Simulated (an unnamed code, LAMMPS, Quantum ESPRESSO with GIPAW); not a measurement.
# Melt-quench, DFT and GIPAW on a model yttrium aluminosilicate glass, part 2 of 3

LAMMPS, the unnamed code and Quantum ESPRESSO with GIPAW; PBE.

So far: Making the glass; Relaxation by DFT.

## 2. Relaxation by DFT (continued)

Level of this step: DFT, PBE, plane-wave PAW, default files, scalar-relativistic, relaxation (unnamed code).

Step by step:

| step | energy less that of the first step (eV) | largest force component (eV/Å) | pressure (GPa) | volume (Å³) |
| --- | --- | --- | --- | --- |
| 1 | 0.0000 | 5.2613 | 7.06 | 539.74 |
| 2 | -5.0687 | 3.0439 | 4.62 | 538.93 |
| 3 | -7.5089 | 2.1716 | 2.16 | 544.15 |
| 4 | -8.3641 | 1.2311 | -0.19 | 557.10 |
| 5 | -8.9162 | 0.6378 | -0.39 | 560.69 |
| 6 | -9.2736 | 0.4494 | -0.62 | 566.97 |
| 7 | -9.5158 | 0.4632 | -0.21 | 569.79 |
| 8 | -9.6491 | 0.1876 | -0.28 | 571.87 |
| 9 | -9.6971 | 0.3592 | 0.08 | 570.29 |
| 10 | -9.7281 | 0.3794 | 0.04 | 571.39 |
| 11 | -9.7388 | 0.5134 | 0.05 | 571.86 |
| 12 | -9.7844 | 0.1359 | -0.07 | 570.90 |
| 13 | -9.7551 | 0.2020 | 0.02 | 570.60 |
| 14 | -9.7937 | 0.0682 | 0.03 | 571.50 |
| 15 | -9.7942 | 0.0289 | 0.00 | 571.70 |
| 16* | -9.9077 | 0.0287 | 0.42 | 571.70 |

Relaxation steps marked * repeat the geometry before them on a plane-wave basis chosen anew for their cell, so energy and pressure can jump there. Relaxation step 13 was tried and not accepted.

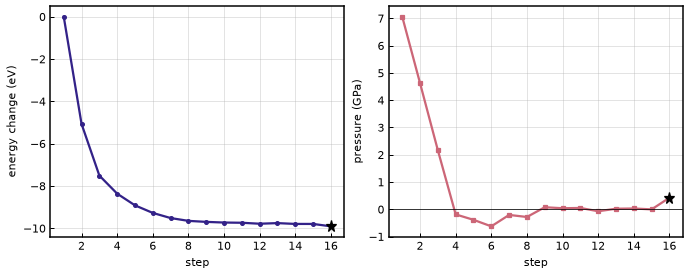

Energy and pressure along the relaxation. Stars mark steps on a basis chosen anew.

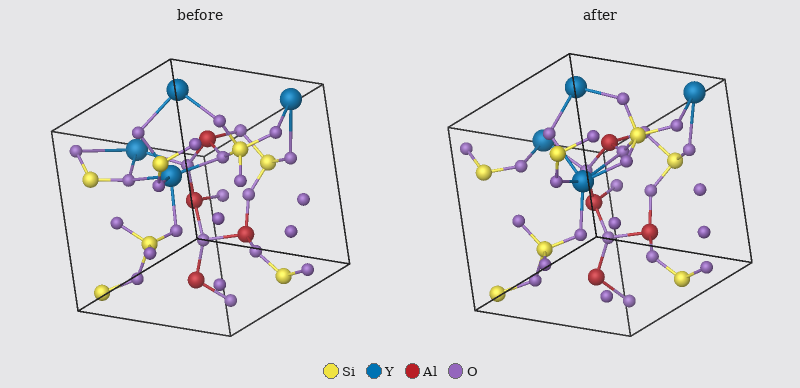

The structure before and after the relaxation, drawn at the same scale. Bonds to atoms that aren't drawn are left out.

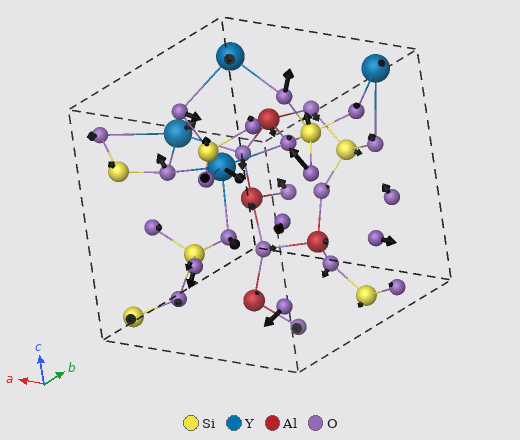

Displacements in the relaxation, scaled, measured against the changing cell; the longest in the cell stands for 1.31 Å. Bonds to atoms that aren't drawn are left out.

| cell as run | before | after | change |
| --- | --- | --- | --- |
| a (Å) | 8.142 | 8.300 | +1.9 % |
| b (Å) | 8.142 | 8.300 | +1.9 % |
| c (Å) | 8.142 | 8.300 | +1.9 % |
| volume (Å³/atom) | 13.16 | 13.94 | +5.9 % |

The atoms that moved most (Å, as changes of fractional coordinates times the final cell):

| atom | dx | dy | dz | length |
| --- | --- | --- | --- | --- |
| Y9 | 0.212 | 1.002 | -0.819 | 1.311 |
| O27 | 0.744 | 0.121 | 0.601 | 0.964 |
| O41 | -0.360 | -0.015 | 0.873 | 0.945 |
| O19 | 0.320 | 0.647 | -0.579 | 0.925 |
| O17 | 0.172 | -0.722 | -0.308 | 0.804 |
| Y10 | -0.435 | -0.559 | 0.191 | 0.734 |
| O34 | -0.328 | 0.381 | -0.325 | 0.598 |
| O23 | 0.086 | -0.154 | 0.559 | 0.586 |

## 3. Field gradients

Quadrupolar couplings follow from the ground-state density, with its shape near the nuclei restored by PAW, so they come from a single point.

This step: DFT, PBE, plane waves, default PAW files, scalar-relativistic, field gradients, on the relaxed atoms.

File input.yaml:

```yaml
crystal:
  lattice:
    - [8.29957855, 0.0, 0.0]
    - [0.0, 8.29957855, 0.0]
    - [0.0, 0.0, 8.29957855]
  atoms:
    - { symbol: Si, position: [0.07270536, 0.53611626, 0.08662049] }
    - { symbol: Si, position: [0.02003439, 0.55587513, 0.73204733] }
    - { symbol: Si, position: [0.83264663, -0.00322867, 0.11673236] }
    - { symbol: Si, position: [0.46971112, 0.81897251, 0.70184657] }
    - { symbol: Si, position: [0.87076484, 0.07189673, 0.74237336] }
    - { symbol: Si, position: [1.01558901, 0.81775598, 0.52445504] }
    - { symbol: Si, position: [0.78497369, 0.34771909, 0.22512959] }
    - { symbol: "Y", position: [0.14923083, 0.92685725, 0.93770877] }
    - { symbol: "Y", position: [0.68318636, 0.59708953, 0.50999249] }
    - { symbol: "Y", position: [0.67620752, 0.64063549, 1.00721372] }
    - { symbol: "Y", position: [0.51952493, 0.15662187, 0.93303293] }
    - { symbol: Al, position: [0.09679078, 0.3724196, 0.40503279] }
    - { symbol: Al, position: [0.19991725, 0.03619462, 0.2809272] }
    - { symbol: Al, position: [0.23840338, 0.14557114, 0.63861845] }
    - { symbol: Al, position: [0.35560194, 0.46521173, 0.82094262] }
    - { symbol: O, position: [0.92059528, 0.66754797, 0.44661342] }
    - { symbol: O, position: [0.50191808, 0.43997713, -0.02936413] }
    - { symbol: O, position: [0.88722284, 0.95862609, 0.58121368] }
    - { symbol: O, position: [0.64467281, 0.47490324, 0.27239102] }
    - { symbol: O, position: [0.32883089, 0.96232447, 0.71786153] }
    - { symbol: O, position: [0.17526368, 0.45535214, 0.22769461] }
    - { symbol: O, position: [0.41531899, 0.6251651, 0.69808977] }
    - { symbol: O, position: [0.71637271, 0.18343387, 0.75470542] }
    - { symbol: O, position: [0.36786944, 0.27201546, 0.74313334] }
    - { symbol: O, position: [0.16789192, 0.8811981, 0.42271239] }
    - { symbol: O, position: [0.73193394, 0.84508843, 0.17443665] }
    - { symbol: O, position: [0.57752406, 0.82683759, 0.54184614] }
    - { symbol: O, position: [0.8887054, 0.45263378, 0.0842575] }
    - { symbol: O, position: [0.06087083, 0.13421779, 0.76134465] }
    - { symbol: O, position: [0.01385475, 0.04568084, 0.17216853] }
    - { symbol: O, position: [0.86874688, -0.03614348, 0.91721448] }
    - { symbol: O, position: [0.14090757, 0.4926971, 0.89511517] }
    - { symbol: O, position: [0.06522074, 0.72651586, 0.0749183] }
    - { symbol: O, position: [0.82711907, 0.55993773, 0.76470289] }
    - { symbol: O, position: [0.89600591, 0.31034862, 0.37851019] }
    - { symbol: O, position: [0.72631575, 0.17464181, 0.13370726] }
    - { symbol: O, position: [0.32276504, 1.04189848, 0.10415893] }
    - { symbol: O, position: [0.10845245, 0.44058807, 0.60310937] }
    - { symbol: O, position: [0.08195259, 0.74540901, 0.70641891] }
    - { symbol: O, position: [0.21922417, 0.19347373, 0.43007961] }
    - { symbol: O, position: [0.55403416, 0.8437708, 0.87900666] }
  symmetry: { detect: false }
kpoints:
  mp_grid: { grid: [2, 2, 2] }
scf:
  occupations: { method: fixed }
hamiltonian:
  xc: pbe
  pseudopotentials: { kind: paw, frozen_core: stored }
output:
  forces: true
  stress: true
  efg: { quadrupole_moments_barn: { Al: 0.1466, O: -0.02558 } }
```

Run with:

```
dft run input.yaml --threads 2 --pin off --max-ram 5120MiB --backend cpu --events-out ev --progress --plain --runs-dir out
```

Numbers of over 12 decimals in the logs are rounded to 6 here.

Output:

```text
[... set-up, SCF cycles and energies left out ...]
--- PAW observables at the nuclei: V_zz in 10²¹ V/m², potentials from the cell's mean, atoms counted from 1 ---
  atom   1  Si V_zz =    -5.176954   η = 0.6922   by run symmetry: not_imposed
            electrostatic potential = -1356.110823 V   contact ρ = none
  atom   2  Si V_zz =    +4.823939   η = 0.9699   by run symmetry: not_imposed
            electrostatic potential = -1355.679240 V   contact ρ = none
  atom   3  Si V_zz =    -5.811720   η = 0.2384   by run symmetry: not_imposed
            electrostatic potential = -1356.010284 V   contact ρ = none
  atom   4  Si V_zz =    -3.868621   η = 0.3454   by run symmetry: not_imposed
            electrostatic potential = -1356.898043 V   contact ρ = none
  atom   5  Si V_zz =    -5.565776   η = 0.5962   by run symmetry: not_imposed
            electrostatic potential = -1356.365287 V   contact ρ = none
  atom   6  Si V_zz =    +3.923120   η = 0.6434   by run symmetry: not_imposed
            electrostatic potential = -1356.490791 V   contact ρ = none
  atom   7  Si V_zz =    +3.303223   η = 0.9332   by run symmetry: not_imposed
            electrostatic potential = -1355.963677 V   contact ρ = none
  atom   8  Y  V_zz =   +12.135928   η = 0.5086   by run symmetry: not_imposed
            electrostatic potential = -5711.082371 V   contact ρ = none
  atom   9  Y  V_zz =    +9.214392   η = 0.8493   by run symmetry: not_imposed
            electrostatic potential = -5710.811320 V   contact ρ = none
  atom  10  Y  V_zz =   +12.158720   η = 0.9510   by run symmetry: not_imposed
            electrostatic potential = -5710.679187 V   contact ρ = none
  atom  11  Y  V_zz =    -8.464524   η = 0.7934   by run symmetry: not_imposed
            electrostatic potential = -5710.651444 V   contact ρ = none
  atom  12  Al V_zz =    -2.511117   η = 0.8199   by run symmetry: not_imposed   C_q = -8.9013 MHz
            electrostatic potential = -1227.281035 V   contact ρ = none
  atom  13  Al V_zz =    -3.457446   η = 0.6302   by run symmetry: not_imposed   C_q = -12.2559 MHz
            electrostatic potential = -1227.052936 V   contact ρ = none
  atom  14  Al V_zz =    +2.560596   η = 0.6210   by run symmetry: not_imposed   C_q = +9.0767 MHz
            electrostatic potential = -1226.862036 V   contact ρ = none
  atom  15  Al V_zz =    +2.791393   η = 0.7333   by run symmetry: not_imposed   C_q = +9.8949 MHz
            electrostatic potential = -1227.377965 V   contact ρ = none
  atom  16  O  V_zz =    +4.897867   η = 0.1013   by run symmetry: not_imposed   C_q = -3.0294 MHz
            electrostatic potential = -621.348917 V   contact ρ = none
  atom  17  O  V_zz =    -3.421860   η = 0.6453   by run symmetry: not_imposed   C_q = +2.1165 MHz
            electrostatic potential = -621.600873 V   contact ρ = none
  atom  18  O  V_zz =    +9.746142   η = 0.2733   by run symmetry: not_imposed   C_q = -6.0282 MHz
            electrostatic potential = -620.628758 V   contact ρ = none
  atom  19  O  V_zz =    +5.355159   η = 0.6574   by run symmetry: not_imposed   C_q = -3.3123 MHz
            electrostatic potential = -620.972497 V   contact ρ = none
  atom  20  O  V_zz =    +6.616195   η = 0.5304   by run symmetry: not_imposed   C_q = -4.0923 MHz
            electrostatic potential = -620.225382 V   contact ρ = none
  atom  21  O  V_zz =    +6.683786   η = 0.3747   by run symmetry: not_imposed   C_q = -4.1341 MHz
            electrostatic potential = -620.747397 V   contact ρ = none
  atom  22  O  V_zz =    +6.119567   η = 0.8210   by run symmetry: not_imposed   C_q = -3.7851 MHz
            electrostatic potential = -620.643302 V   contact ρ = none
  atom  23  O  V_zz =    +5.370971   η = 0.3430   by run symmetry: not_imposed   C_q = -3.3221 MHz
            electrostatic potential = -621.628860 V   contact ρ = none
  atom  24  O  V_zz =    +2.727559   η = 0.6942   by run symmetry: not_imposed   C_q = -1.6871 MHz
            electrostatic potential = -621.067269 V   contact ρ = none
  atom  25  O  V_zz =    +7.852221   η = 0.1517   by run symmetry: not_imposed   C_q = -4.8568 MHz
[...]
atom  26  O  V_zz =    +6.474701   η = 0.1165   by run symmetry: not_imposed   C_q = -4.0047 MHz
[...]
atom  27  O  V_zz =    +4.893630   η = 0.6090   by run symmetry: not_imposed   C_q = -3.0268 MHz
[...]
atom  28  O  V_zz =    +8.526643   η = 0.4991   by run symmetry: not_imposed   C_q = -5.2739 MHz
[...]
atom  29  O  V_zz =    +6.293745   η = 0.4463   by run symmetry: not_imposed   C_q = -3.8928 MHz
[...]
atom  30  O  V_zz =    +7.332191   η = 0.3172   by run symmetry: not_imposed   C_q = -4.5351 MHz
[...]
atom  31  O  V_zz =    +8.556650   η = 0.4714   by run symmetry: not_imposed   C_q = -5.2925 MHz
[...]
atom  32  O  V_zz =    -9.504337   η = 0.3076   by run symmetry: not_imposed   C_q = +5.8786 MHz
[...]
atom  33  O  V_zz =    +4.929931   η = 0.7045   by run symmetry: not_imposed   C_q = -3.0493 MHz
[...]
atom  34  O  V_zz =    +6.555892   η = 0.9490   by run symmetry: not_imposed   C_q = -4.0550 MHz
            electrostatic potential = -620.636495 V   contact ρ = none
  atom  35  O  V_zz =    +5.883234   η = 0.5463   by run symmetry: not_imposed   C_q = -3.6389 MHz
            electrostatic potential = -620.882378 V   contact ρ = none
  atom  36  O  V_zz =    +9.222564   η = 0.6320   by run symmetry: not_imposed   C_q = -5.7044 MHz
            electrostatic potential = -619.357765 V   contact ρ = none
  atom  37  O  V_zz =    +4.429959   η = 0.4186   by run symmetry: not_imposed   C_q = -2.7400 MHz
            electrostatic potential = -621.298953 V   contact ρ = none
  atom  38  O  V_zz =    +7.582586   η = 0.1958   by run symmetry: not_imposed   C_q = -4.6900 MHz
            electrostatic potential = -620.674040 V   contact ρ = none
  atom  39  O  V_zz =    -8.060740   η = 0.6978   by run symmetry: not_imposed   C_q = +4.9857 MHz
            electrostatic potential = -620.058053 V   contact ρ = none
  atom  40  O  V_zz =    -5.296699   η = 0.3864   by run symmetry: not_imposed   C_q = +3.2761 MHz
            electrostatic potential = -620.252837 V   contact ρ = none
  atom  41  O  V_zz =    +3.517209   η = 0.5585   by run symmetry: not_imposed   C_q = -2.1755 MHz
            electrostatic potential = -621.294333 V   contact ρ = none
```

It took 24 s on 2 threads of Intel Xeon at 2.30GHz, shared host; peak memory 1.5 GiB; 38 s of CPU time.

The largest coupling is 12.3 MHz, on Al13 (Al[4]).

## 4. The SCF step for GIPAW

The magnetic response is built on the occupied wave functions of its own program, converged tightly since errors pass straight into the currents. One k-point at (¼, ¼, ¼) stands for the zone, which converges faster than Γ at the same cost.

A patched development version of Quantum ESPRESSO. The PAW files were made with ld1.x from the pslibrary 1.0.0 recipes, with GIPAW reconstruction switched on.

File scf.in:

```
&control
  calculation = 'scf'
  prefix = 'x'
  outdir = './tmp/'
  pseudo_dir = './'
/
&system
  ibrav = 0
  nat = 41
  ntyp = 4
  ecutwfc = 50
  ecutrho = 330
  nbnd = 120
  nosym = .true.
/
&electrons
  conv_thr = 1.0d-09
  mixing_beta = 0.7
  electron_maxstep = 100
/
ATOMIC_SPECIES
  Si 28.085 Si.pbe-n-kjpaw_psl.1.0.0-gipaw.UPF
  Y 88.906 Y.pbe-spn-kjpaw_psl.1.0.0-gipaw.UPF
  Al 26.982 Al.pbe-n-kjpaw_psl.1.0.0-gipaw.UPF
  O 15.999 O.pbe-n-kjpaw_psl.1.0.0-gipaw.UPF
CELL_PARAMETERS angstrom
  8.29957855 0.00000000 0.00000000
  0.00000000 8.29957855 -0.00000000
  0.00000000 -0.00000000 8.29957855
ATOMIC_POSITIONS crystal
  Si 0.07270536 0.53611626 0.08662049
  Si 0.02003439 0.55587513 0.73204733
  Si 0.83264663 -0.00322867 0.11673236
  Si 0.46971112 0.81897251 0.70184657
  Si 0.87076484 0.07189673 0.74237336
  Si 1.01558901 0.81775598 0.52445504
  Si 0.78497369 0.34771909 0.22512959
  Y 0.14923083 0.92685725 0.93770877
  Y 0.68318636 0.59708953 0.50999249
  Y 0.67620752 0.64063549 1.00721372
  Y 0.51952493 0.15662187 0.93303293
  Al 0.09679078 0.37241960 0.40503279
  Al 0.19991725 0.03619462 0.28092720
  Al 0.23840338 0.14557114 0.63861845
  Al 0.35560194 0.46521173 0.82094262
  O 0.92059528 0.66754797 0.44661342
  O 0.50191808 0.43997713 -0.02936413
  O 0.88722284 0.95862609 0.58121368
  O 0.64467281 0.47490324 0.27239102
  O 0.32883089 0.96232447 0.71786153
  O 0.17526368 0.45535214 0.22769461
  O 0.41531899 0.62516510 0.69808977
  O 0.71637271 0.18343387 0.75470542
  O 0.36786944 0.27201546 0.74313334
  O 0.16789192 0.88119810 0.42271239
  O 0.73193394 0.84508843 0.17443665
  O 0.57752406 0.82683759 0.54184614
  O 0.88870540 0.45263378 0.08425750
  O 0.06087083 0.13421779 0.76134465
  O 0.01385475 0.04568084 0.17216853
  O 0.86874688 -0.03614348 0.91721448
  O 0.14090757 0.49269710 0.89511517
  O 0.06522074 0.72651586 0.07491830
  O 0.82711907 0.55993773 0.76470289
  O 0.89600591 0.31034862 0.37851019
  O 0.72631575 0.17464181 0.13370726
  O 0.32276504 1.04189848 0.10415893
  O 0.10845245 0.44058807 0.60310937
  O 0.08195259 0.74540901 0.70641891
  O 0.21922417 0.19347373 0.43007961
  O 0.55403416 0.84377080 0.87900666
K_POINTS crystal
  1
  0.25 0.25 0.25 1
```

Run with:

```
mpirun -np 4 pw.x -in scf.in > scf.out
```

Output:

```text
WARNING: with nosym the typed k points are used as they stand, and they do not fill a uniform mesh. If they are an irreducible set, use K_POINTS automatic, or type the whole mesh

     bravais-lattice index     =            0
     lattice parameter (alat)  =      15.6839  a.u.
     unit-cell volume          =    3858.0222 (a.u.)^3
     number of atoms/cell      =           41
     number of atomic types    =            4
     number of electrons       =       240.00
     number of Kohn-Sham states=          120
     kinetic-energy cutoff     =      50.0000  Ry
     charge density cutoff     =     330.0000  Ry
     scf convergence threshold =      1.0E-09
     mixing beta               =       0.7000
     number of iterations used =            8  plain     mixing
     Exchange-correlation= SLA-PW-PBX-PBC
                           (   1   4   3   4   0   0   0)
[...]
Si                4.00    28.08500     Si( 1.00)
     Y                11.00    88.90600     Y ( 1.00)
     Al                3.00    26.98200     Al( 1.00)
     O                 6.00    15.99900     O ( 1.00)

     No symmetry found
[...]
number of k points=     1
[...]
Dense  grid:   390623 G-vectors     FFT dimensions: (  96,  96,  96)

     Smooth grid:   184307 G-vectors     FFT dimensions: (  72,  72,  72)

     Check: negative core charge=   -0.000003

     Initial potential from superposition of free atoms

     starting charge     239.9706, renormalised to     240.0000
     Starting wfcs are  200 randomized atomic wfcs

     Self-consistent Calculation

     iteration #  1     ecut=    50.00 Ry     beta= 0.70
     Davidson diagonalization with overlap
     ethr =  1.00E-02,  avg # of iterations =  1.0

     total energy              =   -2695.05549270 Ry
     estimated scf accuracy    <      13.33547336 Ry

     iteration #  2     ecut=    50.00 Ry     beta= 0.70
     Davidson diagonalization with overlap
     ethr =  5.56E-03,  avg # of iterations =  8.0

     total energy              =   -2702.55833099 Ry
     estimated scf accuracy    <       7.24292280 Ry

     iteration #  3     ecut=    50.00 Ry     beta= 0.70
     Davidson diagonalization with overlap
     ethr =  3.02E-03,  avg # of iterations =  2.0

     total energy              =   -2702.21156799 Ry
     estimated scf accuracy    <       1.82120302 Ry

     iteration #  4     ecut=    50.00 Ry     beta= 0.70
     Davidson diagonalization with overlap
     ethr =  7.59E-04,  avg # of iterations =  6.0

     total energy              =   -2703.62367416 Ry
     estimated scf accuracy    <       1.06614386 Ry

     iteration #  5     ecut=    50.00 Ry     beta= 0.70
     Davidson diagonalization with overlap
     ethr =  4.44E-04,  avg # of iterations =  2.0

     total energy              =   -2703.32833254 Ry
     estimated scf accuracy    <       0.42500850 Ry

     iteration #  6     ecut=    50.00 Ry     beta= 0.70
     Davidson diagonalization with overlap
     ethr =  1.77E-04,  avg # of iterations = 11.0

     total energy              =   -2703.74149721 Ry
     estimated scf accuracy    <       3.01440481 Ry

[...]
total energy              =   -2703.70439487 Ry
[...]
iteration # 31     ecut=    50.00 Ry     beta= 0.70
     Davidson diagonalization with overlap
     ethr =  5.78E-12,  avg # of iterations =  4.0

     total energy              =   -2703.70439487 Ry
     estimated scf accuracy    <          3.6E-09 Ry

     iteration # 32     ecut=    50.00 Ry     beta= 0.70
     Davidson diagonalization with overlap
     ethr =  1.50E-12,  avg # of iterations =  6.0

     total energy              =   -2703.70439487 Ry
     estimated scf accuracy    <          4.7E-09 Ry

     iteration # 33     ecut=    50.00 Ry     beta= 0.70
     Davidson diagonalization with overlap
     ethr =  1.50E-12,  avg # of iterations =  5.0

     End of self-consistent calculation
     [one-electron energies left out]

!    total energy              =   -2703.70439487 Ry
     total all-electron energy =    -37004.208683 Ry
     estimated scf accuracy    <          3.3E-10 Ry

     The total energy is the sum of the following terms:
     one-electron contribution =    -658.11971067 Ry
     hartree contribution      =     461.77202185 Ry
     xc contribution           =    -323.34560491 Ry
     ewald contribution        =    -743.40009288 Ry
     one-center paw contrib.   =   -1440.61100826 Ry

     convergence has been achieved in  33 iterations
[...]
JOB DONE.
```

[end of part 2 of 3]

[Banner, clock, file and message-heading lines were taken out of the pw.x and gipaw.x logs.]

[Logs are printed without paths, hosts, clocks, repeated set-up lines and the standing remarks that a program may print on its own settings, such as how far it seeks lower states.]

[Hosts, paths, dates, database ids (printed as entryN), source tags and the programs' standing remarks are cut or masked in the printed files.]

[Where a shifted k mesh is named, it is that of the shielding runs; field gradients and relaxations by the unnamed code can have run on the unshifted mesh.]

[This study's Quantum ESPRESSO runs used a patched development version (8.0dev).]
